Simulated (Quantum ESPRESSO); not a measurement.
# InP, zinc blende or diamond type, strained in the (001) plane: a series in biaxial strain in the plane, part 3 of 6

Wanted: a table for InP, zinc blende or diamond type, strained in the (001) plane against biaxial strain in the plane, and what can be fitted to it.

Quantum ESPRESSO 7.5; plane-wave DFT, PBE, GBRV ultrasoft pseudopotentials.

So far. Step 2 (Relaxing cell and ions of the reference):  The last row is no step: it is a fresh SCF in the final cell with a new plane-wave basis, +0 meV from the row before. Step 3 (Variable-cell relaxation, -4 %):  The last row is no step: it is a fresh SCF in the final cell with a new plane-wave basis, -4 meV from the row before.

## Step 5: Complex band structure, -4 %

Level of this step: complex band structure by pwcond; plane-wave DFT, PBE, GBRV ultrasoft pseudopotentials (Quantum ESPRESSO).

pwcond with ikind = 0 solves for the decaying states at each energy.

m0.cbs.in reads:

```
&inputcond
  outdir = './out'
  prefixl = 'm0.scf'
  band_file = 'm0.cbs'
  ikind = 0
  ewind = 4.0
  epsproj = 1e-05
  nz1 = 7
  energy0 = 3.0
  denergy = -0.1
/
3
  0.00000000 0.00000000 1.00000000
  0.50000000 0.00000000 1.00000000
  0.50000000 0.50000000 1.00000000
41
```

On the command line:

```console
$ OMP_NUM_THREADS=1 mpirun -n 4 pwcond.x -in m0.cbs.in > m0.cbs.out
```

The program printed:

```text
[banner, memory and clock lines left out]
Program PWCOND v.7.5 starts

          URL

     ./out/m0.scf.save/

     IMPORTANT: XC functional enforced from input :
     Exchange-correlation= PBE
                           (   1   4   3   4   0   0   0)
     Any further DFT definition will be discarded
     Please, verify this is what you really want

     Reading collected, re-writing distributed wavefunctions

===== INPUT FILE containing the left lead =====

     GEOMETRY:

     lattice parameter (alat)  =       7.6437  a.u.
     the volume                =     682.5957 (a.u.)^3
     the cross section         =      58.4265 (a.u.)^2
     l of the unit cell        =       1.5284 (alat)
     number of atoms/cell      =            4
     number of atomic types    =            2

     crystal axes: (cart. coord. in units of alat)
               a(1) = (  1.0000  0.0000  0.0000 )
               a(2) = (  0.0000  1.0000  0.0000 )
               a(3) = (  0.0000  0.0000  1.5284 )

   Cartesian axes

     site n.     atom                  positions (alat units)
          1        In     tau(  1)=(  0.0000  0.0000  1.5284  )
          2        P      tau(  2)=(  0.5000  0.0000  0.3821  )
          3        In     tau(  3)=(  0.5000  0.5000  0.7642  )
          4        P      tau(  4)=(  0.0000  0.5000  1.1463  )

     nr1s                      =           32
     nr2s                      =           32
     nr3s                      =           48
     nr1sx                     =           32
     nr2sx                     =           32
     nr3sx                     =           48
     nr1                       =           36
     nr2                       =           36
     nr3                       =           54
     nr1x                      =           36
     nr2x                      =           36
     nr3x                      =           54

 _______________________________
  Radii of nonlocal spheres:

     type       ibeta     ang. mom.          radius (alat units)
       In         1         0                    0.3164
       In         2         0                    0.3164
       In         3         1                    0.3164
       In         4         1                    0.3164
       In         5         2                    0.3164
       In         6         2                    0.3164
       P          1         0                    0.1969
       P          2         0                    0.1969
       P          3         1                    0.1969
       P          4         1                    0.1969
       P          5         2                    0.1969
       P          6         2                    0.1969
----- General information -----

----- Complex band structure calculation -----

     nrx                       =           32
     nry                       =           32
     nz1                       =            7

     energy0               =         3.0E+00
     denergy               =        -1.0E-01
     nenergy               =         41
     ecut2d                =         4.0E+01
     ewind                 =         4.0E+00
     epsproj               =         1.0E-05

     number of k_|| points=    3
                       cryst. coord.
        k(    1) = (   0.0000000   0.0000000), wk =   0.3333333
        k(    2) = (   0.5000000   0.0000000), wk =   0.3333333
        k(    3) = (   0.5000000   0.5000000), wk =   0.3333333
----- Information about left lead -----

     nocros                   =           18
     noins                    =           54
     norb                     =           90
     norbf                    =           90
     nrz                      =           48

      iorb      type   ibeta   ang. mom.   m       position (alat)
        1        1       1        0        1   taunew(   1)=(  0.0000  0.0000  0.0000)
        2        1       2        0        1   taunew(   2)=(  0.0000  0.0000  0.0000)
        3        1       3        1        1   taunew(   3)=(  0.0000  0.0000  0.0000)
        4        1       3        1        2   taunew(   4)=(  0.0000  0.0000  0.0000)
        5        1       3        1        3   taunew(   5)=(  0.0000  0.0000  0.0000)
        6        1       4        1        1   taunew(   6)=(  0.0000  0.0000  0.0000)
        7        1       4        1        2   taunew(   7)=(  0.0000  0.0000  0.0000)
        8        1       4        1        3   taunew(   8)=(  0.0000  0.0000  0.0000)
        9        1       5        2        1   taunew(   9)=(  0.0000  0.0000  0.0000)
       10        1       5        2        2   taunew(  10)=(  0.0000  0.0000  0.0000)
       11        1       5        2        3   taunew(  11)=(  0.0000  0.0000  0.0000)
       12        1       5        2        4   taunew(  12)=(  0.0000  0.0000  0.0000)
       13        1       5        2        5   taunew(  13)=(  0.0000  0.0000  0.0000)
       14        1       6        2        1   taunew(  14)=(  0.0000  0.0000  0.0000)
       15        1       6        2        2   taunew(  15)=(  0.0000  0.0000  0.0000)
       16        1       6        2        3   taunew(  16)=(  0.0000  0.0000  0.0000)
       17        1       6        2        4   taunew(  17)=(  0.0000  0.0000  0.0000)
       18        1       6        2        5   taunew(  18)=(  0.0000  0.0000  0.0000)
       19        2       1        0        1   taunew(  19)=(  0.5000  0.0000  0.3821)
       20        2       2        0        1   taunew(  20)=(  0.5000  0.0000  0.3821)
       21        2       3        1        1   taunew(  21)=(  0.5000  0.0000  0.3821)
       22        2       3        1        2   taunew(  22)=(  0.5000  0.0000  0.3821)
       23        2       3        1        3   taunew(  23)=(  0.5000  0.0000  0.3821)
       24        2       4        1        1   taunew(  24)=(  0.5000  0.0000  0.3821)
       25        2       4        1        2   taunew(  25)=(  0.5000  0.0000  0.3821)
       26        2       4        1        3   taunew(  26)=(  0.5000  0.0000  0.3821)
       27        2       5        2        1   taunew(  27)=(  0.5000  0.0000  0.3821)
       28        2       5        2        2   taunew(  28)=(  0.5000  0.0000  0.3821)
       29        2       5        2        3   taunew(  29)=(  0.5000  0.0000  0.3821)
       30        2       5        2        4   taunew(  30)=(  0.5000  0.0000  0.3821)
       31        2       5        2        5   taunew(  31)=(  0.5000  0.0000  0.3821)
       32        2       6        2        1   taunew(  32)=(  0.5000  0.0000  0.3821)
       33        2       6        2        2   taunew(  33)=(  0.5000  0.0000  0.3821)
       34        2       6        2        3   taunew(  34)=(  0.5000  0.0000  0.3821)
       35        2       6        2        4   taunew(  35)=(  0.5000  0.0000  0.3821)
       36        2       6        2        5   taunew(  36)=(  0.5000  0.0000  0.3821)
       37        1       1        0        1   taunew(  37)=(  0.5000  0.5000  0.7642)
       38        1       2        0        1   taunew(  38)=(  0.5000  0.5000  0.7642)
       39        1       3        1        1   taunew(  39)=(  0.5000  0.5000  0.7642)
       40        1       3        1        2   taunew(  40)=(  0.5000  0.5000  0.7642)
       41        1       3        1        3   taunew(  41)=(  0.5000  0.5000  0.7642)
       42        1       4        1        1   taunew(  42)=(  0.5000  0.5000  0.7642)
       43        1       4        1        2   taunew(  43)=(  0.5000  0.5000  0.7642)
       44        1       4        1        3   taunew(  44)=(  0.5000  0.5000  0.7642)
       45        1       5        2        1   taunew(  45)=(  0.5000  0.5000  0.7642)
       46        1       5        2        2   taunew(  46)=(  0.5000  0.5000  0.7642)
       47        1       5        2        3   taunew(  47)=(  0.5000  0.5000  0.7642)
       48        1       5        2        4   taunew(  48)=(  0.5000  0.5000  0.7642)
       49        1       5        2        5   taunew(  49)=(  0.5000  0.5000  0.7642)
       50        1       6        2        1   taunew(  50)=(  0.5000  0.5000  0.7642)
       51        1       6        2        2   taunew(  51)=(  0.5000  0.5000  0.7642)
       52        1       6        2        3   taunew(  52)=(  0.5000  0.5000  0.7642)
       53        1       6        2        4   taunew(  53)=(  0.5000  0.5000  0.7642)
       54        1       6        2        5   taunew(  54)=(  0.5000  0.5000  0.7642)
       55        2       1        0        1   taunew(  55)=(  0.0000  0.5000  1.1463)
       56        2       2        0        1   taunew(  56)=(  0.0000  0.5000  1.1463)
       57        2       3        1        1   taunew(  57)=(  0.0000  0.5000  1.1463)
       58        2       3        1        2   taunew(  58)=(  0.0000  0.5000  1.1463)
       59        2       3        1        3   taunew(  59)=(  0.0000  0.5000  1.1463)
       60        2       4        1        1   taunew(  60)=(  0.0000  0.5000  1.1463)
       61        2       4        1        2   taunew(  61)=(  0.0000  0.5000  1.1463)
       62        2       4        1        3   taunew(  62)=(  0.0000  0.5000  1.1463)
       63        2       5        2        1   taunew(  63)=(  0.0000  0.5000  1.1463)
       64        2       5        2        2   taunew(  64)=(  0.0000  0.5000  1.1463)
       65        2       5        2        3   taunew(  65)=(  0.0000  0.5000  1.1463)
       66        2       5        2        4   taunew(  66)=(  0.0000  0.5000  1.1463)
       67        2       5        2        5   taunew(  67)=(  0.0000  0.5000  1.1463)
       68        2       6        2        1   taunew(  68)=(  0.0000  0.5000  1.1463)
       69        2       6        2        2   taunew(  69)=(  0.0000  0.5000  1.1463)
       70        2       6        2        3   taunew(  70)=(  0.0000  0.5000  1.1463)
       71        2       6        2        4   taunew(  71)=(  0.0000  0.5000  1.1463)
       72        2       6        2        5   taunew(  72)=(  0.0000  0.5000  1.1463)
       73        1       1        0        1   taunew(  73)=(  0.0000  0.0000  1.5284)
       74        1       2        0        1   taunew(  74)=(  0.0000  0.0000  1.5284)
       75        1       3        1        1   taunew(  75)=(  0.0000  0.0000  1.5284)
       76        1       3        1        2   taunew(  76)=(  0.0000  0.0000  1.5284)
       77        1       3        1        3   taunew(  77)=(  0.0000  0.0000  1.5284)
       78        1       4        1        1   taunew(  78)=(  0.0000  0.0000  1.5284)
       79        1       4        1        2   taunew(  79)=(  0.0000  0.0000  1.5284)
       80        1       4        1        3   taunew(  80)=(  0.0000  0.0000  1.5284)
       81        1       5        2        1   taunew(  81)=(  0.0000  0.0000  1.5284)
       82        1       5        2        2   taunew(  82)=(  0.0000  0.0000  1.5284)
       83        1       5        2        3   taunew(  83)=(  0.0000  0.0000  1.5284)
       84        1       5        2        4   taunew(  84)=(  0.0000  0.0000  1.5284)
       85        1       5        2        5   taunew(  85)=(  0.0000  0.0000  1.5284)
       86        1       6        2        1   taunew(  86)=(  0.0000  0.0000  1.5284)
       87        1       6        2        2   taunew(  87)=(  0.0000  0.0000  1.5284)
       88        1       6        2        3   taunew(  88)=(  0.0000  0.0000  1.5284)
       89        1       6        2        4   taunew(  89)=(  0.0000  0.0000  1.5284)
       90        1       6        2        5   taunew(  90)=(  0.0000  0.0000  1.5284)
 ngper, shell number =          185          28
 ngper, n2d =          185         146
---  E-Ef =    3.0000000  k =    0.0000000   0.0000000
---  ie =          1  ik =          1
 Nchannels of the left tip =            3
 Right moving states:
   k1(2pi/a)   k2(2pi/a)   E-Ef (eV)
   0.3941066   0.0000000   3.0000000
  -0.4009922  -0.0000000   3.0000000
  -0.4901092  -0.0000000   3.0000000
 Left moving states:
   k1(2pi/a)   k2(2pi/a)   E-Ef (eV)
  -0.3941151   0.0000000   3.0000000
   0.4009891  -0.0000000   3.0000000
   0.4901200  -0.0000000   3.0000000

---  E-Ef =    2.9000000  k =    0.0000000   0.0000000
---  ie =          2  ik =          1
 Nchannels of the left tip =            1
 Right moving states:
   k1(2pi/a)   k2(2pi/a)   E-Ef (eV)
   0.3096591   0.0000000   2.9000000
 Left moving states:
   k1(2pi/a)   k2(2pi/a)   E-Ef (eV)
  -0.3096617   0.0000000   2.9000000
[... further energies and points left out ...]
---  E-Ef =   -0.9000000  k =    0.5000000   0.5000000
---  ie =         40  ik =          3
 Nchannels of the left tip =            0
 Right moving states:
   k1(2pi/a)   k2(2pi/a)   E-Ef (eV)
 Left moving states:
   k1(2pi/a)   k2(2pi/a)   E-Ef (eV)

---  E-Ef =   -1.0000000  k =    0.5000000   0.5000000
---  ie =         41  ik =          3
 Nchannels of the left tip =            0
 Right moving states:
   k1(2pi/a)   k2(2pi/a)   E-Ef (eV)
 Left moving states:
   k1(2pi/a)   k2(2pi/a)   E-Ef (eV)

Note: The following floating-point exceptions are signalling: IEEE_UNDERFLOW_FLAG
Note: The following floating-point exceptions are signalling: IEEE_UNDERFLOW_FLAG
Note: The following floating-point exceptions are signalling: IEEE_UNDERFLOW_FLAG
Note: The following floating-point exceptions are signalling: IEEE_UNDERFLOW_FLAG
```

The job ended after 2.7 min (4 MPI ranks of Arm Neoverse V2, shared host; peak memory 0.34 GiB; 11 min of CPU time).

K across = (0, 0) in the cell's reciprocal vectors; values within 0.0025 1/Å of each other count once, columns are sorted by size at each energy, a dash where no further value was kept. Table of Im kz of the slowest decaying states by energy, zero at the highest filled level of the SCF mesh:

```csv
energy (eV),decay 1 (Å⁻¹),decay 2 (Å⁻¹),decay 3 (Å⁻¹)
-1.00,0.942,1.48,1.81
-0.70,0.895,1.46,1.83
-0.40,0.017,0.846,1.44
-0.10,0.058,0.795,1.42
0.00,0.009,0.061,0.777
0.20,0.057,0.143,0.741
0.50,0.212,0.684,1.38
0.80,0.251,0.621,1.36
1.20,0.281,0.527,1.33
1.50,0.292,0.441,1.31
1.80,0.243,0.295,0.404
2.10,0.292,0.338,1.27
2.40,0.224,0.282,1.25
2.70,0.265,1.22,1.97
3.00,0.241,1.20,1.93
```

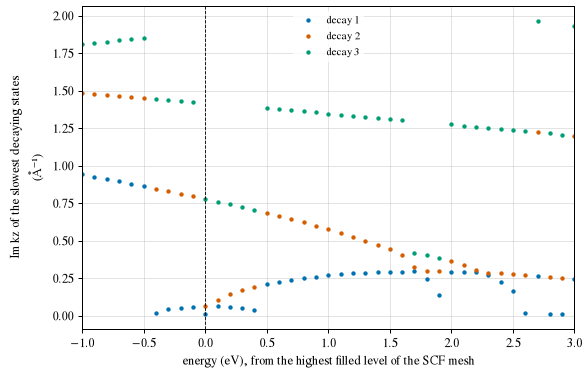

Im kz of the slowest decaying states against energy.

K across = (1/2, 0) in the cell's reciprocal vectors; values within 0.0025 1/Å of each other count once, columns are sorted by size at each energy, a dash where no further value was kept. Im kz of the slowest decaying states against energy, zero at the highest filled level of the SCF mesh:

```csv
energy (eV),decay 1 (Å⁻¹),decay 2 (Å⁻¹),decay 3 (Å⁻¹)
-1.000,0.12,0.479,1.20
-0.500,0.161,0.572,1.13
0.000,0.17,0.67,1.06
0.500,0.153,0.696,0.987
1.000,0.099,0.695,0.912
1.500,0.678,0.835,1.77
2.000,0.65,0.751,1.73
2.500,0.611,0.659,1.69
3.000,0.552,0.562,1.65
```

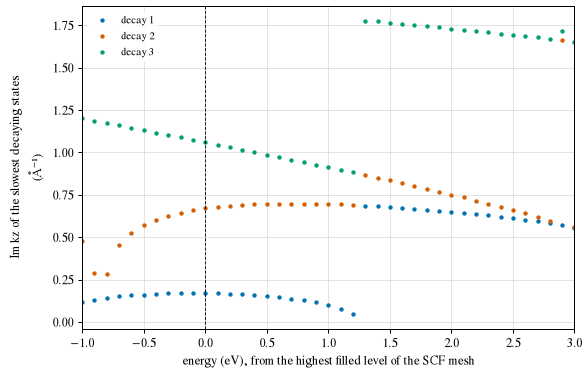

Im kz of the slowest decaying states against energy.

K across = (1/2, 1/2) in the cell's reciprocal vectors; values within 0.0025 1/Å of each other count once, columns are sorted by size at each energy, a dash where no further value was kept. The Im kz of the slowest decaying states by energy, zero at the highest filled level of the SCF mesh:

```csv
energy (eV),decay 1 (Å⁻¹),decay 2 (Å⁻¹),decay 3 (Å⁻¹)
-1.00,0.316,0.341,1.65
-0.70,0.314,0.343,1.64
-0.40,0.306,0.339,1.62
-0.10,0.292,0.329,1.61
0.00,0.286,0.325,1.60
0.20,0.273,0.315,1.59
0.50,0.247,0.296,1.58
0.80,0.213,0.27,1.56
1.20,0.145,0.224,1.54
1.50,0.023,0.175,1.52
1.80,0.094,1.51,1.70
2.10,1.49,1.68,1.91
2.40,1.47,1.66,1.88
2.70,1.46,1.64,1.86
3.00,1.44,1.61,1.83
```

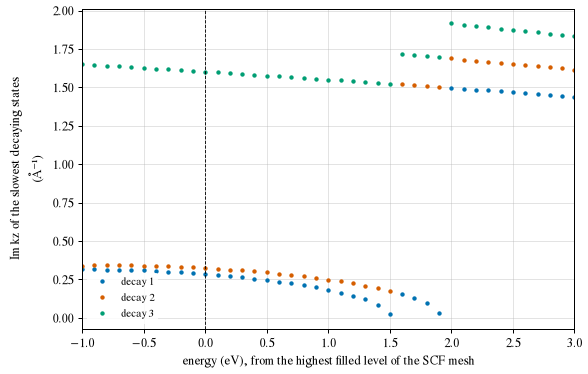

Im kz of the slowest decaying states, plotted against energy.

[end of part 3 of 6]

[Logs are printed without paths, hosts, clocks, repeated set-up lines and the standing remarks that a program may print on its own settings, such as how far it seeks lower states.]

[Hosts, paths, dates, database ids (printed as entryN), source tags and the programs' standing remarks are cut or masked in the printed files.]

[Maps of the electrostatic potential energy from the unnamed code leave out the sawtooth potential of an applied field or a dipole correction, so their vacuum need not be flat; planar profiles and work functions include it.]
